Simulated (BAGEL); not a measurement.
# C2HF2P (SMILES FC(F)C#P): HF/cc-pVDZ (density fitting with qzvpp-jkfit)

What is the vertical singlet–triplet gap of C2HF2P at HF/cc-pVDZ (density fitting with qzvpp-jkfit)? 

The calculation is run with BAGEL 1.2.2.

7 further runs of the same task are left out: 7 that didn't finish.

## Step 1: Starting point

C2HF2P: 6 atoms, total charge 0, spin state singlet. As SMILES, `FC(F)C#P`. The shape is that of a GFN2-xTB optimisation.

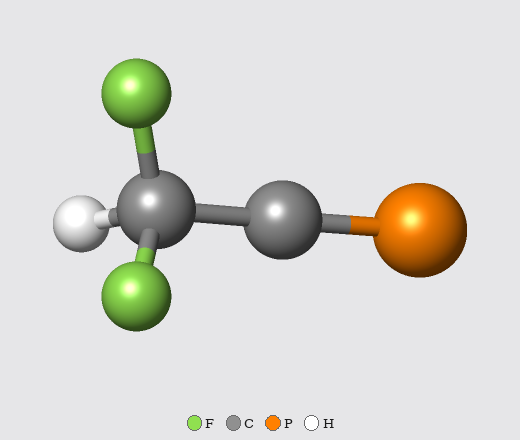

Viewed from a chosen angle; fluorine green, carbon grey, phosphorus orange, hydrogen white.

## Step 2: A single-point energy at HF/cc-pVDZ (density fitting with qzvpp-jkfit)

The input, hf.json:

```json
{ "bagel" : [

{
  "title" : "molecule",
  "basis" : "cc-pvdz.json",
  "df_basis" : "qzvpp-jkfit",
  "angstrom" : true,
  "geometry" : [
    { "atom" : "F", "xyz" : [   -0.676980,   -1.440380,    0.123640 ] },
    { "atom" : "C", "xyz" : [    0.003640,   -0.295290,    0.410240 ] },
    { "atom" : "F", "xyz" : [    1.288260,   -0.673090,    0.659530 ] },
    { "atom" : "C", "xyz" : [   -0.072750,    0.657640,   -0.676220 ] },
    { "atom" : "P", "xyz" : [   -0.130930,    1.643580,   -1.870360 ] },
    { "atom" : "H", "xyz" : [   -0.411230,    0.107530,    1.353160 ] }
  ]
},
{
  "title" : "hf"
},
{
  "title" : "print",
  "file" : "orbitals.molden",
  "orbitals" : true
}

]}
```

The basis set cc-pVDZ is read from a file made from the Basis Set Exchange's data (not shown).

Launch:

```bash
$ BAGEL_NUM_THREADS=1 BAGEL hf.json > hf.out
```

What it wrote:

```text
* using 1 threads per process

  ===============================================================
  ===============================================================

  *** Geometry ***

  { "atom" : "F", "xyz" : [     -1.279307,     -2.721924,      0.233646 ] },
  { "atom" : "C", "xyz" : [      0.006879,     -0.558017,      0.775241 ] },
  { "atom" : "F", "xyz" : [      2.434459,     -1.271956,      1.246331 ] },
  { "atom" : "C", "xyz" : [     -0.137478,      1.242759,     -1.277871 ] },
  { "atom" : "P", "xyz" : [     -0.247422,      3.105916,     -3.534468 ] },
  { "atom" : "H", "xyz" : [     -0.777112,      0.203202,      2.557102 ] },

  Number of auxiliary basis functions:      450

  Since a DF basis is specified, we compute 2- and 3-index integrals:
    o Being stored without compression. Storage requirement is 0.022 GB

  Number of basis functions:       79
  Number of electrons      :       46

    * METHOD: MOLECULE                             0.17

  *** RHF ***

  === Nuclear Repulsion ===
   195.8508312618

      * DIIS with orbital gradients will be used.

  === RHF iteration (cc-pvdz.json) ===
      0       -615.64851936          0.01639687           0.05
      1       -615.78814045          0.01151511           0.05
      2       -615.87624420          0.00225432           0.05
      3       -615.87888813          0.00127976           0.05
      4       -615.87990543          0.00015626           0.05
      5       -615.87992769          0.00003762           0.05
      6       -615.87992958          0.00001580           0.05
      7       -615.87992992          0.00000460           0.05
      8       -615.87992995          0.00000265           0.05
      9       -615.87992997          0.00000190           0.05
     10       -615.87992997          0.00000133           0.05
     11       -615.87992998          0.00000066           0.06
     12       -615.87992998          0.00000028           0.06
     13       -615.87992998          0.00000013           0.04
     14       -615.87992998          0.00000006           0.04
     15       -615.87992998          0.00000003           0.04
     16       -615.87992998          0.00000002           0.04
     17       -615.87992998          0.00000001           0.04
     18       -615.87992998          0.00000001           0.04
    * SCF iteration converged.

    * Permanent dipole moment:
           (    0.314035,    -0.839907,     0.044620) a.u.

    * METHOD: HF                                   1.03

    * METHOD: PRINT                                0.01

  ===============================================================
```

It took 1.5 s on 1 thread of Arm Neoverse V2, shared host; peak memory 0.1 GiB.

## Step 3: The triplet

The input, job.json:

```json
{ "bagel": [

{
  "title": "molecule",
  "basis": "cc-pvdz.json",
  "df_basis": "qzvpp-jkfit",
  "angstrom": "true",
  "geometry": [
    { "atom": "F", "xyz": [      -0.676980,      -1.440380,       0.123640 ] },
    { "atom": "C", "xyz": [       0.003640,      -0.295290,       0.410240 ] },
    { "atom": "F", "xyz": [       1.288260,      -0.673090,       0.659530 ] },
    { "atom": "C", "xyz": [      -0.072750,       0.657640,      -0.676220 ] },
    { "atom": "P", "xyz": [      -0.130930,       1.643580,      -1.870360 ] },
    { "atom": "H", "xyz": [      -0.411230,       0.107530,       1.353160 ] }
  ]
},

{ "title": "rohf", "nopen": 2 },

{ "title": "print", "file": "orbitals.molden", "orbitals": "true" }

]}
```

The basis set cc-pVDZ is read from a file made from the Basis Set Exchange's data (not shown).

Launch:

```bash
$ BAGEL_NUM_THREADS=1 BAGEL job.json > job.out
```

What it wrote:

```text
* using 1 threads per process

  ===============================================================
  ===============================================================

  *** Geometry ***

  { "atom" : "F", "xyz" : [     -1.279307,     -2.721924,      0.233646 ] },
  { "atom" : "C", "xyz" : [      0.006879,     -0.558017,      0.775241 ] },
  { "atom" : "F", "xyz" : [      2.434459,     -1.271956,      1.246331 ] },
  { "atom" : "C", "xyz" : [     -0.137478,      1.242759,     -1.277871 ] },
  { "atom" : "P", "xyz" : [     -0.247422,      3.105916,     -3.534468 ] },
  { "atom" : "H", "xyz" : [     -0.777112,      0.203202,      2.557102 ] },

  Number of auxiliary basis functions:      450

  Since a DF basis is specified, we compute 2- and 3-index integrals:
    o Being stored without compression. Storage requirement is 0.022 GB

  Number of basis functions:       79
  Number of electrons      :       46

    * METHOD: MOLECULE                             0.17

  *** Open-shell HF ***

  === Nuclear Repulsion ===
   195.8508312618

      * DIIS with orbital gradients will be used.

  === ROHF iteration (cc-pvdz.json) ===
      0       -615.51719196          0.02910763           0.10
      1       -615.68820645          0.01773449           0.10
      2       -615.73375447          0.00949749           0.10
      3       -615.75295414          0.00161290           0.10
      4       -615.75434201          0.00077305           0.10
      5       -615.75468843          0.00046899           0.10
      6       -615.75494702          0.00025537           0.13
      7       -615.75502104          0.00013574           0.10
      8       -615.75503946          0.00006928           0.10
      9       -615.75504357          0.00002856           0.10
     10       -615.75504371          0.00001589           0.10
     11       -615.75504384          0.00001064           0.12
     12       -615.75504401          0.00000936           0.12
     13       -615.75504409          0.00000943           0.10
     14       -615.75504403          0.00000958           0.10
     15       -615.75504393          0.00000909           0.10
     16       -615.75504392          0.00000853           0.10
     17       -615.75504400          0.00000775           0.10
     18       -615.75504418          0.00000583           0.10
     19       -615.75504420          0.00000436           0.09
     20       -615.75504405          0.00000395           0.10
     21       -615.75504398          0.00000398           0.09
     22       -615.75504395          0.00000394           0.10
     23       -615.75504397          0.00000346           0.10
     24       -615.75504394          0.00000272           0.09
     25       -615.75504388          0.00000198           0.10
     26       -615.75504380          0.00000075           0.10
     27       -615.75504387          0.00000045           0.10
     28       -615.75504390          0.00000040           0.09
     29       -615.75504391          0.00000040           0.09
     30       -615.75504391          0.00000040           0.09
     31       -615.75504391          0.00000041           0.09
     32       -615.75504391          0.00000038           0.09
     33       -615.75504391          0.00000037           0.09
     34       -615.75504391          0.00000036           0.09
     35       -615.75504391          0.00000036           0.09
     36       -615.75504391          0.00000037           0.09
     37       -615.75504392          0.00000037           0.09
     38       -615.75504391          0.00000037           0.09
     39       -615.75504391          0.00000037           0.09
     40       -615.75504391          0.00000037           0.09
     41       -615.75504392          0.00000039           0.09
     42       -615.75504391          0.00000035           0.09
     43       -615.75504392          0.00000033           0.09
     44       -615.75504393          0.00000041           0.09
     45       -615.75504393          0.00000023           0.09
     46       -615.75504393          0.00000031           0.09
     47       -615.75504392          0.00000017           0.09
     48       -615.75504392          0.00000018           0.09
     49       -615.75504392          0.00000018           0.10
     50       -615.75504393          0.00000017           0.09
     51       -615.75504392          0.00000019           0.09
     52       -615.75504392          0.00000018           0.10
     53       -615.75504393          0.00000023           0.09
     54       -615.75504392          0.00000016           0.09
     55       -615.75504392          0.00000018           0.09
     56       -615.75504392          0.00000014           0.09
     57       -615.75504392          0.00000015           0.09
     58       -615.75504392          0.00000007           0.09
     59       -615.75504392          0.00000007           0.09
     60       -615.75504392          0.00000006           0.09
     61       -615.75504392          0.00000007           0.09
     62       -615.75504392          0.00000008           0.09
     63       -615.75504392          0.00000006           0.09
     64       -615.75504392          0.00000006           0.09
     65       -615.75504392          0.00000006           0.09
     66       -615.75504392          0.00000006           0.09
     67       -615.75504392          0.00000013           0.09
     68       -615.75504392          0.00000006           0.09
     69       -615.75504392          0.00000006           0.09
     70       -615.75504392          0.00000005           0.09
     71       -615.75504392          0.00000004           0.09
     72       -615.75504392          0.00000003           0.09
     73       -615.75504392          0.00000003           0.09
     74       -615.75504392          0.00000004           0.09
     75       -615.75504392          0.00000002           0.09
     76       -615.75504392          0.00000002           0.09
     77       -615.75504392          0.00000002           0.09
     78       -615.75504392          0.00000002           0.09
     79       -615.75504392          0.00000001           0.09
     80       -615.75504392          0.00000002           0.09
     81       -615.75504392          0.00000002           0.09
     82       -615.75504392          0.00000002           0.09
     83       -615.75504392          0.00000002           0.09
     84       -615.75504392          0.00000002           0.09
     85       -615.75504392          0.00000001           0.09
     86       -615.75504392          0.00000001           0.09
     87       -615.75504392          0.00000001           0.09
     88       -615.75504392          0.00000001           0.09
    * SCF iteration converged.

    * S^2 (ROHF) is 2.0000

    * Permanent dipole moment:
           (    0.322382,    -0.745742,    -0.120672) a.u.

    * METHOD: ROHF                                 8.59

    * METHOD: PRINT                                0.01

  ===============================================================
```

Wall time 9.3 s (1 thread of Arm Neoverse V2, shared host); peak memory 0.099 GiB.

## Step 4: Results

Level: HF/cc-pVDZ (density fitting with qzvpp-jkfit).

| quantity | value |
| --- | --- |
| singlet: total energy | -615.87993 Eh |
| singlet: dipole moment | 2.28 D |
| singlet: HOMO energy | -10.78 eV |
| singlet: LUMO energy | 1.60 eV |
| singlet: HOMO–LUMO gap | 12.38 eV |
| triplet: total energy | -615.75504 Eh |
| triplet: dipole moment | 2.09 D |
| triplet: ⟨S²⟩ | 2.000 |
| vertical energy of the triplet above the singlet | 3.398 eV |

**Reading.** At this shape the triplet lies 3.40 eV (328 kJ/mol) above the singlet.
